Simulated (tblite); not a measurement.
## Geometry relaxation of C4H7N4PSi (part 2 of 2)

C4H7N4PSi; GFN2-xTB geometry optimisation, gas phase (tblite 0.8.0). 

Geometry of the input (Å):
```
N  -2.8359  -0.1561  -2.1852
C  -2.1688  -0.1178  -1.2532
Si -1.0147  -0.0707  0.2515
N  -1.3240  -1.3119  1.3713
P  -1.4657  1.7617  1.4491
N  0.6679  -0.0956  -0.2027
C  1.7374  -0.0624  0.6558
C  2.8493  -0.1224  -0.1535
N  2.4739  -0.2018  -1.4739
C  1.1490  -0.1771  -1.4677
H  -1.0299  -2.2157  0.9928
H  -0.7633  -1.1699  2.2144
H  -2.8742  1.6023  1.4927
H  -1.4745  2.6765  0.3595
H  1.6422  0.0104  1.7382
H  3.8843  -0.1224  0.1432
H  0.5400  -0.2150  -2.3624
```

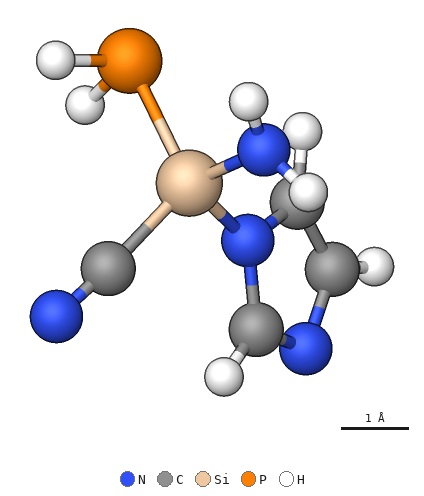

Figure 1. The geometry at step 136 of the log (ball-and-stick view, seen at a tilt).

Trajectory as extended XYZ, continued
```
17
Properties=species:S:1:pos:R:3:forces:R:3 step=90 energy=-763.32857
N    -2.6857   -0.1536   -2.1342   -0.0050  -0.0030  -0.0500
C    -1.9923   -0.1626   -1.2238    0.0200  -0.0110   0.0360
Si   -0.9918   -0.1188    0.3645    0.0110   0.0260   0.0150
N    -1.3039   -1.4832    1.3493    0.0850   0.0050  -0.0190
P    -1.2937    1.7086    1.6255    0.0070  -0.0140   0.0040
N     0.6667   -0.1298   -0.2093   -0.0040   0.0040   0.0050
C     1.7724    0.1629    0.5556    0.0000  -0.0160   0.0140
C     2.8487    0.1179   -0.2713   -0.0050   0.0110   0.0210
N     2.4439   -0.1932   -1.5370   -0.0130  -0.0170   0.0060
C     1.1587   -0.3313   -1.4685   -0.0080  -0.0280   0.0030
H    -1.1984   -2.4310    1.0303    0.0050  -0.0010  -0.0120
H    -1.8321   -1.4257    2.2011   -0.0400   0.0140   0.0030
H    -2.6609    1.7857    1.4225   -0.0120  -0.0220   0.0040
H    -1.0323    2.6016    0.5982    0.0220   0.0190   0.0030
H     1.6878    0.3614    1.6045   -0.0350   0.0250   0.0050
H     3.8821    0.2898   -0.0446   -0.0050  -0.0130  -0.0300
H     0.5238   -0.5866   -2.2928   -0.0220   0.0200  -0.0080
17
Properties=species:S:1:pos:R:3:forces:R:3 step=106 energy=-763.33693
N    -2.6544   -0.1536   -2.1423   -0.0280   0.0090  -0.0400
C    -1.9844   -0.1491   -1.2145    0.0220  -0.0160   0.0030
Si   -0.9925   -0.1214    0.3800    0.0040   0.0260   0.0120
N    -1.2672   -1.4966    1.3667   -0.0710  -0.0030   0.0760
P    -1.2839    1.6916    1.6631    0.0150  -0.0170   0.0010
N     0.6603   -0.1378   -0.1988   -0.0040   0.0310  -0.0160
C     1.7648    0.1997    0.5472    0.0010  -0.0010  -0.0010
C     2.8368    0.1386   -0.2848   -0.0240   0.0130   0.0060
N     2.4274   -0.2245   -1.5356   -0.0210  -0.0140   0.0070
C     1.1445   -0.3768   -1.4537    0.0040  -0.0210  -0.0050
H    -1.1607   -2.4359    1.0180    0.0260   0.0300  -0.0020
H    -1.9493   -1.4598    2.1085    0.0640  -0.0180  -0.0650
H    -2.6390    1.8181    1.4108   -0.0190  -0.0120   0.0000
H    -0.9512    2.5938    0.6641    0.0100   0.0120   0.0060
H     1.6694    0.4483    1.5844    0.0170   0.0030   0.0230
H     3.8699    0.3347   -0.0786   -0.0050  -0.0150  -0.0040
H     0.5026   -0.6572   -2.2648    0.0070  -0.0060  -0.0010
17
Properties=species:S:1:pos:R:3:forces:R:3 step=121 energy=-763.34326
N    -2.6755   -0.1213   -2.1518    0.0170  -0.0030   0.0180
C    -2.0045   -0.1221   -1.2240   -0.0030   0.0190   0.0120
Si   -1.0116   -0.0901    0.3748   -0.0080  -0.0130   0.0020
N    -1.2173   -1.4879    1.3484   -0.0220  -0.0110  -0.0150
P    -1.3194    1.6870    1.7005   -0.0120   0.0000  -0.0230
N     0.6378   -0.0880   -0.2094    0.0090  -0.0100   0.0230
C     1.7425    0.2527    0.5347   -0.0020   0.0030   0.0160
C     2.8224    0.1055   -0.2759    0.0190   0.0110  -0.0070
N     2.4174   -0.3169   -1.5097   -0.0020  -0.0200   0.0110
C     1.1292   -0.4227   -1.4382    0.0070   0.0110   0.0040
H    -0.9679   -2.4010    1.0025    0.0010   0.0070   0.0110
H    -1.9637   -1.5473    2.0211    0.0140   0.0080  -0.0130
H    -2.6610    1.8495    1.3969   -0.0040  -0.0060   0.0080
H    -0.9266    2.6147    0.7467    0.0010   0.0050   0.0080
H     1.6430    0.5596    1.5574    0.0120  -0.0010  -0.0340
H     3.8608    0.2717   -0.0657   -0.0390  -0.0020  -0.0080
H     0.4871   -0.7316   -2.2385    0.0110   0.0010  -0.0120
17
Properties=species:S:1:pos:R:3:forces:R:3 step=136 energy=-763.34421
N    -2.6868   -0.0884   -2.1380    0.0100   0.0050   0.0070
C    -2.0093   -0.0979   -1.2151    0.0030   0.0010  -0.0090
Si   -1.0099   -0.0914    0.3786    0.0020   0.0030  -0.0090
N    -1.2288   -1.4979    1.3349    0.0080   0.0060  -0.0050
P    -1.3273    1.6785    1.7118   -0.0050  -0.0060   0.0050
N     0.6403   -0.0935   -0.2042    0.0030  -0.0030   0.0040
C     1.7445    0.2740    0.5275    0.0040   0.0020   0.0000
C     2.8233    0.1148   -0.2820   -0.0020   0.0060  -0.0060
N     2.4189   -0.3425   -1.5031   -0.0030  -0.0030   0.0020
C     1.1318   -0.4542   -1.4261   -0.0060   0.0000   0.0020
H    -0.9395   -2.4046    1.0049   -0.0110   0.0020   0.0030
H    -1.9970   -1.5705    1.9800    0.0010  -0.0110   0.0070
H    -2.6613    1.8548    1.3831    0.0010  -0.0050   0.0040
H    -0.9057    2.6108    0.7758   -0.0020   0.0100  -0.0050
H     1.6483    0.6070    1.5413   -0.0030   0.0050   0.0000
H     3.8593    0.2976   -0.0800    0.0040  -0.0040   0.0040
H     0.4923   -0.7846   -2.2196   -0.0040  -0.0060  -0.0050
17
Properties=species:S:1:pos:R:3:forces:R:3 step=151 energy=-763.34549
N    -2.6458   -0.0136   -2.1517   -0.0030  -0.0070  -0.0120
C    -1.9818   -0.0597   -1.2203   -0.0160   0.0080  -0.0010
Si   -1.0021   -0.0860    0.3846   -0.0100  -0.0120  -0.0040
N    -1.2336   -1.5011    1.3251    0.0140  -0.0030  -0.0190
P    -1.3448    1.6681    1.7302    0.0040   0.0310   0.0010
N     0.6479   -0.0935   -0.1973   -0.0050  -0.0040  -0.0060
C     1.7557    0.3037    0.5128   -0.0120   0.0050  -0.0120
C     2.8295    0.1139   -0.2967   -0.0090   0.0110  -0.0040
N     2.4183   -0.3913   -1.4966    0.0030  -0.0150   0.0160
C     1.1321   -0.5029   -1.4074    0.0020   0.0190  -0.0040
H    -0.9564   -2.4062    0.9805   -0.0070  -0.0010   0.0080
H    -1.9960   -1.5755    1.9768   -0.0050   0.0000   0.0040
H    -2.6865    1.8133    1.4160    0.0090  -0.0170   0.0070
H    -0.9601    2.6176    0.7945    0.0040  -0.0040   0.0070
H     1.6627    0.6821    1.5111    0.0040  -0.0070   0.0000
H     3.8659    0.3055   -0.1061    0.0140  -0.0030  -0.0050
H     0.4880   -0.8624   -2.1855    0.0140   0.0010   0.0260
17
Properties=species:S:1:pos:R:3:forces:R:3 step=166 energy=-763.34699
N    -2.6394    0.0551   -2.1582    0.0040   0.0040   0.0140
C    -1.9822   -0.0030   -1.2224    0.0010  -0.0140  -0.0280
Si   -0.9976   -0.0737    0.3790    0.0130   0.0280   0.0180
N    -1.2480   -1.5081    1.2860    0.0040   0.0130  -0.0230
P    -1.3242    1.6583    1.7596    0.0220   0.0140  -0.0190
N     0.6558   -0.0894   -0.1957    0.0080   0.0080  -0.0060
C     1.7600    0.3697    0.4825   -0.0040  -0.0170   0.0250
C     2.8377    0.1277   -0.3088   -0.0040  -0.0090   0.0330
N     2.4321   -0.4724   -1.4668    0.0070   0.0170   0.0340
C     1.1468   -0.5856   -1.3696   -0.0030   0.0140  -0.0120
H    -0.9821   -2.4061    0.9152   -0.0010  -0.0160   0.0110
H    -2.0172   -1.5921    1.9288    0.0000   0.0010   0.0010
H    -2.6819    1.7592    1.5047    0.0030   0.0000   0.0040
H    -1.0103    2.6349    0.8231   -0.0070  -0.0380   0.0160
H     1.6636    0.8095    1.4558    0.0050   0.0100  -0.0290
H     3.8739    0.3364   -0.1264   -0.0440  -0.0040  -0.0310
H     0.5061   -1.0082   -2.1170   -0.0020  -0.0100  -0.0080
17
Properties=species:S:1:pos:R:3:forces:R:3 step=181 energy=-763.34871
N    -2.6324    0.1341   -2.1713    0.0060   0.0010   0.0000
C    -1.9749    0.0491   -1.2378   -0.0050   0.0000   0.0010
Si   -0.9958   -0.0650    0.3658    0.0040   0.0000  -0.0010
N    -1.2766   -1.5146    1.2382   -0.0050   0.0000   0.0040
P    -1.2744    1.6351    1.7917   -0.0030   0.0000   0.0000
N     0.6591   -0.0896   -0.2009   -0.0010  -0.0020  -0.0010
C     1.7513    0.4372    0.4462   -0.0030   0.0000   0.0040
C     2.8377    0.1462   -0.3151   -0.0030  -0.0020   0.0030
N     2.4499   -0.5516   -1.4227   -0.0020   0.0020   0.0020
C     1.1651   -0.6734   -1.3265   -0.0030   0.0000  -0.0030
H    -1.0139   -2.4118    0.8635   -0.0010   0.0010  -0.0010
H    -2.0523   -1.5973    1.8735    0.0070  -0.0070  -0.0030
H    -2.6480    1.7037    1.6292    0.0030   0.0020   0.0010
H    -1.0485    2.6293    0.8517    0.0010   0.0010  -0.0050
H     1.6415    0.9606    1.3753    0.0030   0.0030   0.0000
H     3.8686    0.3859   -0.1500    0.0030   0.0010  -0.0010
H     0.5366   -1.1659   -2.0409   -0.0010  -0.0010   0.0000
```

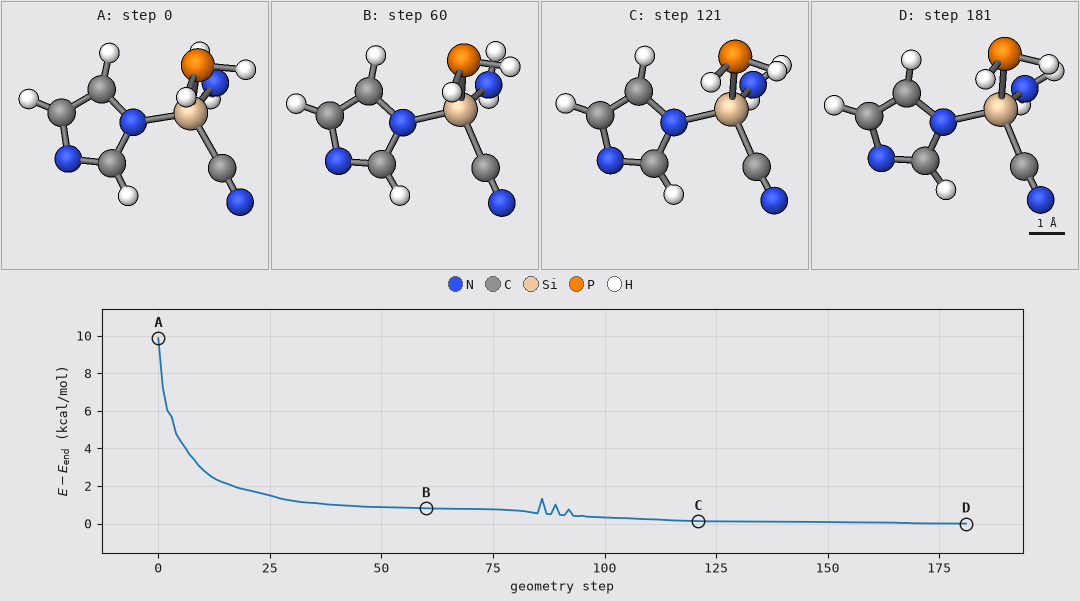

Figure 2. Frames of the relaxation (ball-and-stick view, seen at a tilt) above the curves, on which the letters mark them (steps are counted from 0).

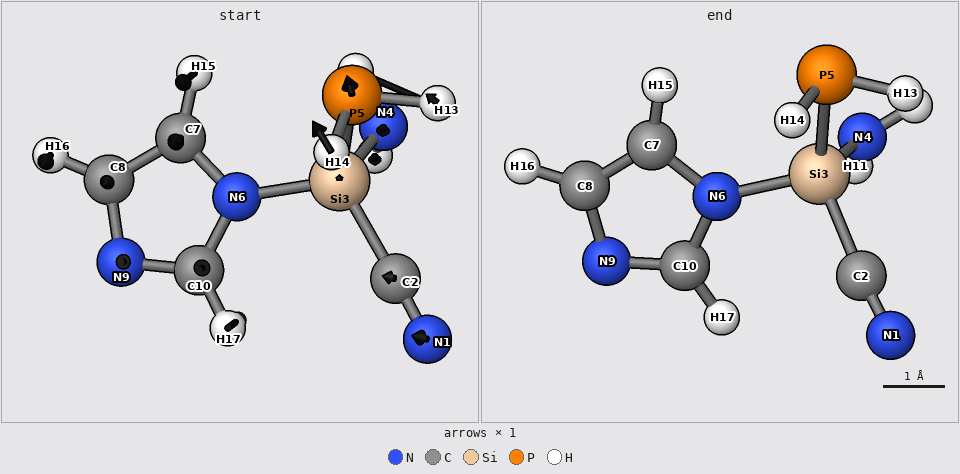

Figure 3. Before (left) and after (right) the relaxation, at one scale (ball-and-stick view, seen at a tilt). The black arrows give the displacements, at true length. Over 181 geometry steps the energy falls by 9.87 kcal/mol. The largest force component goes from 1.9 to 0.007 eV/Å. The largest move after the best rigid fit is that of H12, 1.42 Å. By element the largest moves are H 1.42 Å, C 0.54 Å, P 0.41 Å, N 0.36 Å, Si 0.11 Å. Among the contacts that change: P5–H14 1.423 → 1.387 Å, P5–H13 1.418 → 1.385 Å, N9–C10 1.325 → 1.294 Å, C7–C8 1.377 → 1.358 Å. Among the angles that change: Si3–N4–H11 110.4° → 121.4°, C2–Si3–N6 112.4° → 102.5°, C2–Si3–P5 108.8° → 115.6°. (Atoms are counted from 1 in the order of the input.)

Summary

| quantity | value |
| --- | --- |
| outcome | converged |
| total energy | −763.3487 eV |
| hardware | 1 CPU thread, shared host |
| peak memory | 0.18 GiB |
